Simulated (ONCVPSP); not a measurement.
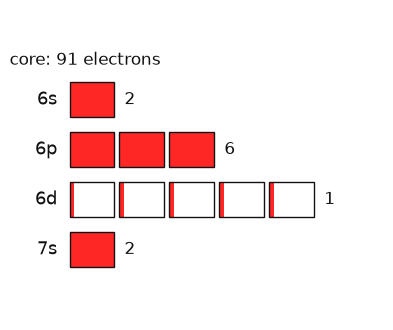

**Figure 1.** The valence shells of the reference configuration: a box for each of the 2l + 1 orbitals, shaded by the share of the shell that is filled, with the electron count at the right.

**Pseudopotential generation, with input and output: No**

Nobelium (No, Z = 102), core [Xe] 4f14 5d10 5f13, reference valence 6s2 6p6 6d1 7s2, valence charge 11. Computed at this level: ONCV potential, revPBE, scalar-relativistic, made with ONCVPSP 4.0.1.

**Input**
```
# ATOM AND REFERENCE CONFIGURATION
# atsym  z   nc   nv     iexc    psfile
  No 102.00   14    4  -102130      upf
#
#   n    l    f
    1    0    2.00
    2    0    2.00
    2    1    6.00
    3    0    2.00
    3    1    6.00
    3    2   10.00
    4    0    2.00
    4    1    6.00
    4    2   10.00
    4    3   14.00
    5    0    2.00
    5    1    6.00
    5    2   10.00
    5    3   13.00
    6    0    2.00
    6    1    6.00
    6    2    1.00
    7    0    2.00
#
# PSEUDOPOTENTIAL AND OPTIMIZATION
# lmax
    2
#
#   l,   rc,      ep,       ncon, nbas, qcut
    0    2.20    0.00    3    8    7.10
    1    1.75    0.00    4    8    4.40
    2    3.35    0.00    4    9    4.60
#
# LOCAL POTENTIAL
# lloc, lpopt,  rc(5),   dvloc0
    4    5    1.25    0.00
#
# VANDERBILT-KLEINMAN-BYLANDER PROJECTORs
# l, nproj, debl
    0    2    3.10
    1    2    2.40
    2    2    0.60
#
# MODEL CORE CHARGE
# icmod, fcfact, rcfact
    3    4.00    1.60
#
# LOG DERIVATIVE ANALYSIS
# epsh1, epsh2, depsh
   -4.00    5.00    0.02
#
# OUTPUT GRID
# rlmax, drl
    6.00    0.01
#
# TEST CONFIGURATIONS
# ncnf
    4
# nvcnf
#   n    l    f
    4
    6    0    2.00
    6    1    6.00
    6    2    1.00
    7    0    1.00
#
    4
    6    0    2.00
    6    1    6.00
    6    2    1.00
    7    0    0.00
#
    4
    6    0    2.00
    6    1    6.00
    6    2    0.00
    7    0    0.00
#
    4
    6    0    2.00
    6    1    6.00
    6    2    2.00
    7    0    1.00
#
```

Hardware: 1 CPU thread, shared host.

Launched with:
```bash
oncvpsp.x < No.dat > No.out
```

**The program's output (extracts)**
```
ONCVPSP  (Optimized Norm-Conservinng Vanderbilt PSeudopotential)
scalar-relativistic version 4.0.1

#   n    l    f        energy (Ha)
    1    0    2.00    -5.5302063E+03
    2    0    2.00    -1.0775674E+03
    2    1    6.00    -8.5475474E+02
    3    0    2.00    -2.8071786E+02
    3    1    6.00    -2.2037773E+02
    3    2   10.00    -1.7688620E+02
    4    0    2.00    -7.5694709E+01
    4    1    6.00    -5.6112917E+01
    4    2   10.00    -3.9534525E+01
    4    3   14.00    -2.2986875E+01
    5    0    2.00    -1.7651892E+01
    5    1    6.00    -1.1346277E+01
    5    2   10.00    -5.6124611E+00
    5    3   13.00    -4.0631142E-01
    6    0    2.00    -2.5249566E+00
    6    1    6.00    -1.0745762E+00
    6    2    1.00    -4.9627116E-02
    7    0    2.00    -1.8462985E-01

Reference configufation results
  iterations    36
  all-electron total energy (Ha)   -3.65929319D+04

Begin loop to  construct optimized pseudo wave functions
and semi-local pseudopoentials for all angular momenta

Calculating optimized projector #   1

 for l=   0

    Fraction of norm inside rc  0.985489
    Optimizing pswf for qcut=   7.10 a_B^-1,  ecut=  25.22 Ha
    Residual kinetic energy error=  1.46D-08 Ha

    Energy error per electron        Cutoff
         Ha          eV             Ha
         0.01000     0.27211       10.56
         0.00100     0.02721       14.49
         0.00010     0.00272       17.52
         0.00001     0.00027       19.89

Calculating optimized projector #   2

 for l=   0

    Fraction of norm inside rc  0.114601
    Optimizing pswf for qcut=   7.10 a_B^-1,  ecut=  25.22 Ha
    Residual kinetic energy error=  1.11D-08 Ha

    Energy error per electron        Cutoff
         Ha          eV             Ha
         0.01000     0.27211        7.92
         0.00100     0.02721       13.13
         0.00010     0.00272       16.62
         0.00001     0.00027       19.41

   Wellstate for l =  1  n =  8
     eigenvalue =   1.3254
     asymptotic potential =   1.8254
     half-point radius =  4.3387

Calculating optimized projector #   1

 for l=   1

    Fraction of norm inside rc  0.709234
    Optimizing pswf for qcut=   4.41 a_B^-1,  ecut=   9.72 Ha
    Residual kinetic energy error=  5.10D-03 Ha

    Energy error per electron        Cutoff
         Ha          eV             Ha
         0.01000     0.27211        5.72
         0.00100     0.02721       45.55
         0.00010     0.00272       66.61
         0.00001     0.00027       87.80

Calculating optimized projector #   2

 for l=   1

    Fraction of norm inside rc  0.068205
    Optimizing pswf for qcut=   4.41 a_B^-1,  ecut=   9.72 Ha
    Residual kinetic energy error=  3.88D-03 Ha

    Energy error per electron        Cutoff
         Ha          eV             Ha
         0.01000     0.27211        5.59
         0.00100     0.02721       14.70
         0.00010     0.00272       43.65
         0.00001     0.00027       72.70

   Wellstate for l =  2  n =  8
     eigenvalue =   0.5504
     asymptotic potential =   1.0504
     half-point radius =  8.7377

Calculating optimized projector #   1

 for l=   2

    Fraction of norm inside rc  0.605429
    Optimizing pswf for qcut=   4.60 a_B^-1,  ecut=  10.57 Ha
    Residual kinetic energy error=  1.20D-07 Ha

    Energy error per electron        Cutoff
         Ha          eV             Ha
         0.01000     0.27211        4.59
         0.00100     0.02721        6.32
         0.00010     0.00272        7.73
         0.00001     0.00027        8.73

Calculating optimized projector #   2

 for l=   2

    Fraction of norm inside rc  0.136890
    Optimizing pswf for qcut=   4.60 a_B^-1,  ecut=  10.57 Ha
    Residual kinetic energy error=  3.27D-07 Ha

    Energy error per electron        Cutoff
         Ha          eV             Ha
         0.01000     0.27211        4.66
         0.00100     0.02721        6.49
         0.00010     0.00272        8.03
         0.00001     0.00027        9.05

Construct Vanderbilt / Kleinmman-Bylander projectors

B matrix Hermiticity error, ll=   0
   1   2    3.1140E-04

  Orthonormal projector coefficients  1.2682E+01  1.5820E+00

B matrix Hermiticity error, ll=   1
   1   2   -3.1555E-04

  Orthonormal projector coefficients  1.1348E+01  2.3911E+00

B matrix Hermiticity error, ll=   2
   1   2   -2.6344E-05

  Orthonormal projector coefficients -3.9536E+00  2.9195E+00

Model core correction analysis
  based on d2Exc/dn_idn_j

d2excae - all-electron derivatives

   -2.214464D-02   -1.714050D-02   -3.306452D-03   -1.096150D-03
   -1.714042D-02   -2.042620D-02   -7.985541D-03   -3.316488D-03
   -3.306374D-03   -7.985432D-03   -1.704864D-02   -1.950866D-02
   -1.095942D-03   -3.315664D-03   -1.950594D-02   -2.633960D-02

d2excps - pseudofunction derivatives with no core correction

   -5.276482D-02   -3.069759D-02   -4.773609D-03   -3.022922D-03
   -3.069975D-02   -2.971582D-02   -9.979517D-03   -4.230121D-03
   -4.773693D-03   -9.979502D-03   -1.887286D-02   -2.085744D-02
   -3.023556D-03   -4.228951D-03   -2.085366D-02   -2.792160D-02

rms 2nd derivative error    9.428560E-03

rmatch, rhocmatch    1.3587    3.7246

Teter function model core charge with specified parameters

d2excps - pseudofunction derivatives with core correction

   -2.683280D-02   -1.734540D-02   -3.105913D-03   -1.684085D-03
   -1.734553D-02   -1.767572D-02   -6.797045D-03   -3.429608D-03
   -3.105867D-03   -6.796986D-03   -1.615948D-02   -1.898901D-02
   -1.683962D-03   -3.429291D-03   -1.898810D-02   -2.562732D-02

rms 2nd derivative error    1.480851E-03

Pseudoatom total energy  -40.594686

Diagnostic tests using Vanderbilt-Kleinman-Bylander pseudopotentials
  1 or more projectors used as specified by nproj input data

   l    rcore       rmatch      e in        delta e   norm test  slope test

   0   2.2058495   2.2728239  -2.5249566  -0.0000009   1.0001730   1.0001538
   0   2.2058495   2.2728239  -0.1846298   0.0000022   1.0000231   1.0000045

   1   1.7573271   1.8106834  -1.0745762  -0.0000075   1.0001225   1.0001374
   1   1.7573271   1.8106834   1.3254239   0.0000140   1.0004988   1.0004988

   2   3.3530075   3.4548121  -0.0496271   0.0000010   1.0000168   1.0000333
   2   3.3530075   3.4548121   0.5503729   0.0000055   1.0001537   1.0001537

 Testing for bound ghosts
   n   l    E NL Schr. Eq   E Basis Diag.   E Cutoff

   1   0       -2.524957       -2.524956     54.63
       0                       -1.110976     54.63  WARNING - GHOST(-)
   2   0       -0.184628       -0.170049     54.63

   2   1       -1.074584       -1.074470     98.04

       2                       -1.919951     39.39  WARNING - GHOST(-)
   3   2       -0.049626       -0.048280     39.39

 Testing for highly-localized positive-energy ghosts
       l    <radius>/rc     E Basis Diag.   E Cutoff

Test configuration 0

   n   l     f        eae           eps        diff
   1   0  2.0000-5530.20626783
   2   0  2.0000-1077.56737795
   2   1  6.0000 -854.75474082
   3   0  2.0000 -280.71785508
   3   1  6.0000 -220.37772756
   3   2 10.0000 -176.88619926
   4   0  2.0000  -75.69470870
   4   1  6.0000  -56.11291695
   4   2 10.0000  -39.53452511
   4   3 14.0000  -22.98687543
   5   0  2.0000  -17.65189159
   5   1  6.0000  -11.34627673
   5   2 10.0000   -5.61246115
   5   3 13.0000   -0.40631142
   6   0  2.0000   -2.52495659   -2.52495744   -8.53D-07
   6   1  6.0000   -1.07457615   -1.07458361   -7.46D-06
   6   2  1.0000   -0.04962712   -0.04962608    1.04D-06
   7   0  2.0000   -0.18462985   -0.18462765    2.20D-06

    Total energies and differences
      AE_ref= -3.65929319D+04  AE_tst= -3.65929319D+04  dif=  0.00D+00
      PS_ref= -4.05946857D+01  PS_tst= -4.05946857D+01  dif=  0.00D+00
      PSP excitation error=  0.00D+00

Test configuration 1

   n   l     f        eae           eps        diff
   1   0  2.0000-5530.45612339
   2   0  2.0000-1077.81612488
   2   1  6.0000 -855.00347201
   3   0  2.0000 -280.96633016
   3   1  6.0000 -220.62620161
   3   2 10.0000 -177.13463029
   4   0  2.0000  -75.94325371
   4   1  6.0000  -56.36145482
   4   2 10.0000  -39.78304028
   4   3 14.0000  -23.23537079
   5   0  2.0000  -17.90035729
   5   1  6.0000  -11.59474746
   5   2 10.0000   -5.86085690
   5   3 13.0000   -0.65459559
   6   0  2.0000   -2.77355130   -2.77731238   -3.76D-03
   6   1  6.0000   -1.32306790   -1.32497572   -1.91D-03
   6   2  1.0000   -0.26933516   -0.27036894   -1.03D-03
   7   0  1.0000   -0.39222230   -0.39356151   -1.34D-03

    Total energies and differences
      AE_ref= -3.65929319D+04  AE_tst= -3.65926465D+04  dif=  2.85D-01
      PS_ref= -4.05946857D+01  PS_tst= -4.03086726D+01  dif=  2.86D-01
      PSP excitation error= -6.35D-04

Test configuration 2

psatom: WARNING lschvkbb convergence error n,l,iter=   3   2   3
ea(ii),et,emin,emax -4.962608E-02 -5.458869E-02 -5.458869E-02 -5.458869E-02
run_config: WARNING for fully non-local PS atom, stg. 1
 WARNING no output for configuration 3

Test configuration 3

psatom: WARNING lschvkbb convergence error n,l,iter=   3   2   3
ea(ii),et,emin,emax -4.962608E-02 -5.458869E-02 -5.458869E-02 -5.458869E-02
run_config: WARNING for fully non-local PS atom, stg. 1
 WARNING no output for configuration 4

Test configuration 4

   n   l     f        eae           eps        diff
   1   0  2.0000-5530.19540177
   2   0  2.0000-1077.55484840
   2   1  6.0000 -854.74218449
   3   0  2.0000 -280.70561534
   3   1  6.0000 -220.36549876
   3   2 10.0000 -176.87383868
   4   0  2.0000  -75.68249775
   4   1  6.0000  -56.10066725
   4   2 10.0000  -39.52222909
   4   3 14.0000  -22.97463279
   5   0  2.0000  -17.63934572
   5   1  6.0000  -11.33351025
   5   2 10.0000   -5.59913216
   5   3 13.0000   -0.39241327
   6   0  2.0000   -2.50978615   -2.51024279   -4.57D-04
   6   1  6.0000   -1.06195824   -1.06103185    9.26D-04
   6   2  2.0000   -0.04637433   -0.04630678    6.75D-05
   7   0  1.0000   -0.18264390   -0.18316127   -5.17D-04

    Total energies and differences
      AE_ref= -3.65929319D+04  AE_tst= -3.65927964D+04  dif=  1.36D-01
      PS_ref= -4.05946857D+01  PS_tst= -4.04586709D+01  dif=  1.36D-01
      PSP excitation error= -5.07D-04
```

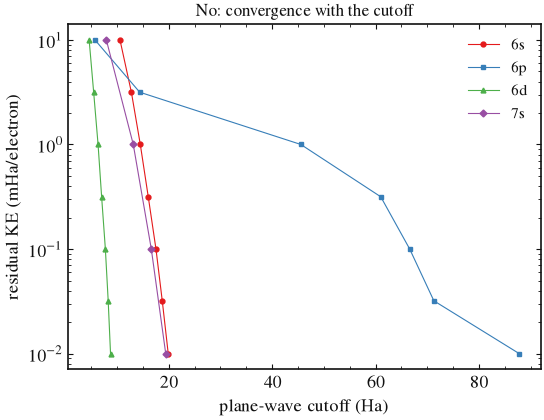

**Figure 2.** Residual kinetic energy of the pseudo-waves (the first of each channel, and further valence shells) beyond the plane-wave cutoff, as the generator prints it.

- Hardest wave at 1 mHa per electron: 6p, with rc = 1.75 bohr and qcut = 4.4 1/bohr. The optimisation minimises, but can't always remove, the kinetic energy above qcut²/2 = 9.7 Ha, and a larger rc would as a rule soften the wave at some cost in transferability.
- Cutoffs for 1 mHa per electron: 6p: 46 Ha; 6s: 14 Ha; 7s: 13 Ha; 6d: 6.3 Ha.
- Cutoffs for the occupied states: 46 Ha for 1 mHa and 67 Ha for 0.1 mHa per electron. The first is set by 6p. The potential isn't sound: its ghost test gives GHOST(-) flagged for s at -30.2 eV, d at -52.2 eV; no localised positive-energy state flagged.

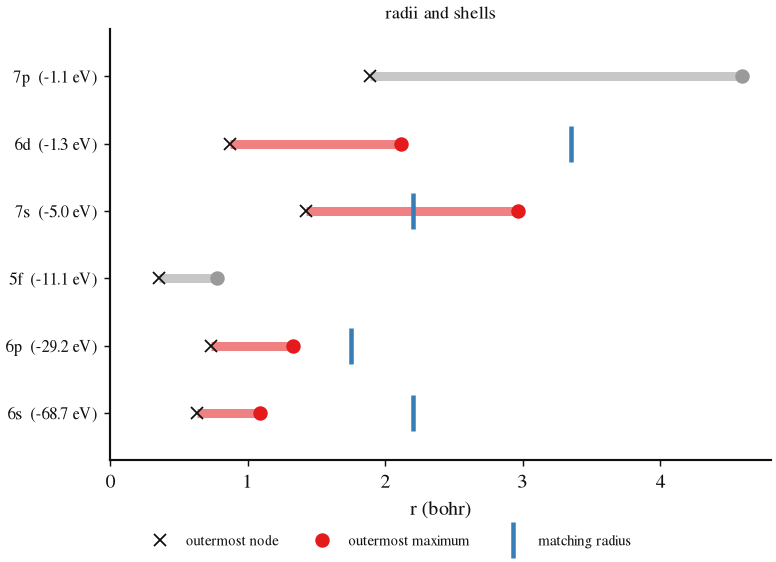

**Figure 3.** Outer shells of the all-electron reference atom: each bar runs from the outermost node (or the nucleus) to the outermost maximum of u(r); the tick is the radius chosen for the pseudo-wave. Shells without a tick have no pseudo-wave of their own. Levels, nodes and maxima are from ld1.x, scalar-relativistic.

- Radii against the shells: 6s: 2.20 bohr, outside the maximum; 6p: 1.75 bohr, outside the maximum; 7s: 2.20 bohr, between node and maximum; 6d: 3.35 bohr, outside the maximum.

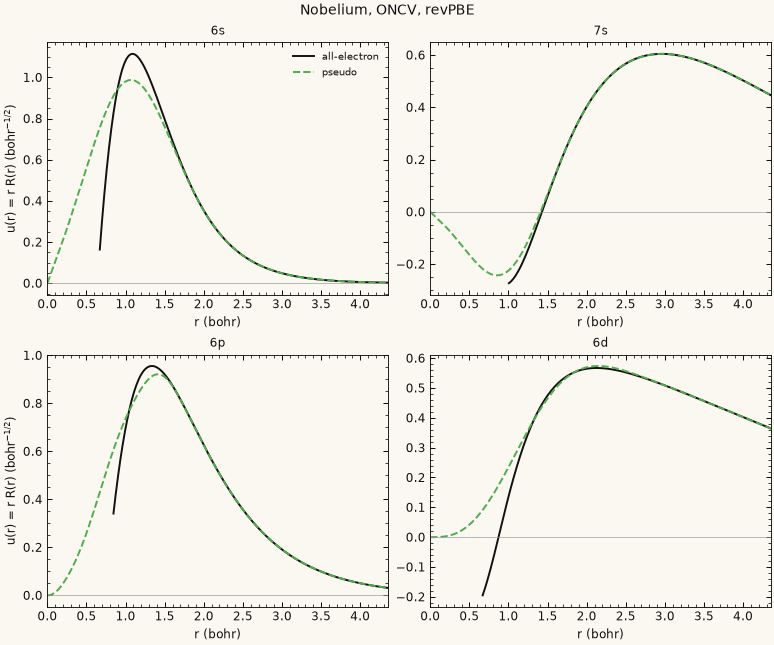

**Figure 4.** Partial waves u(r) = r R(r), all-electron (solid) and pseudo (dashed). The innermost oscillations of some all-electron curves aren't drawn. Reference configuration 6s2 6p6 6d1 7s2.

- Matching radii: 6s at 2.20 bohr; 7s at 2.20 bohr; 6p at 1.75 bohr; 6d at 3.35 bohr. The curves merge smoothly, so the plot gives these only roughly.
- Nodes of the pseudo-waves: 6s has no node; 7s has a node at about 1.4 bohr; 6p has no node; 6d has no node. A node in 7s is expected, since a lower shell of the same l is also in the valence and the two must stay orthogonal.
- Cutoffs needed: 46 Ha (loose) and 67 Ha (tight), as the cutoffs at which the residual kinetic energy of the hardest occupied pseudo-wave falls to 1 and 0.1 mHa per electron.

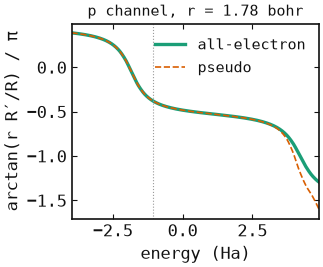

**Figure 5.** Unwrapped phase arctan(r R′/R) in units of π against energy, all-electron (solid) and pseudo (dashed); the pseudo phase is matched to the all-electron one at the reference energy. Here R(r) is the radial function. The dotted line marks the reference energy of the channel. Not drawn: s: not judged, the stored energies step over a narrow level; d: not judged, the stored energies step over a narrow level; f: not judged.

- Poles, where the radial function vanishes at the test radius: p: all-electron at 0.4 Ha, pseudo at 0.4 and 4.7 Ha.
- Range over which the phases agree within 0.05 rad: p: up to about 3.5 Ha.

**Summary**

- outcome: generated, with a ghost state
- cutoffs needed: 46 Ha and 67 Ha (the cutoffs at which the residual kinetic energy of the hardest occupied pseudo-wave falls to 1 and 0.1 mHa per electron)
- ghost test: GHOST(-) flagged for s at -30.2 eV, d at -52.2 eV; no localised positive-energy state flagged
- configuration tests: 2 of 4 tests not solved
- rms error of d²Exc/dni dnj: 9.43 mHa without and 1.48 mHa with the model core
- largest excitation error among the tests solved: -17 meV (all-electron minus pseudo) for 6s2 6p6 6d1 7s1
- range over which the phases arctan(r R′/R) at the test radius agree within 0.05 rad (a looser test near the poles than one of phase shifts): p: up to about 3.5 Ha; s: not judged, the stored energies step over a narrow level; d: not judged, the stored energies step over a narrow level; f: not judged, local potential alone
- wall time: 6.7 s

**Notes**

The potential has a bound ghost state, so it can't be used as it stands. Warnings of the program, in the generation or the tests: psatom: WARNING lschvkbb convergence error n,l,iter= 3 2 3. The open f shell is frozen into the core, so the potential fits one valence alone and carries no f magnetism.
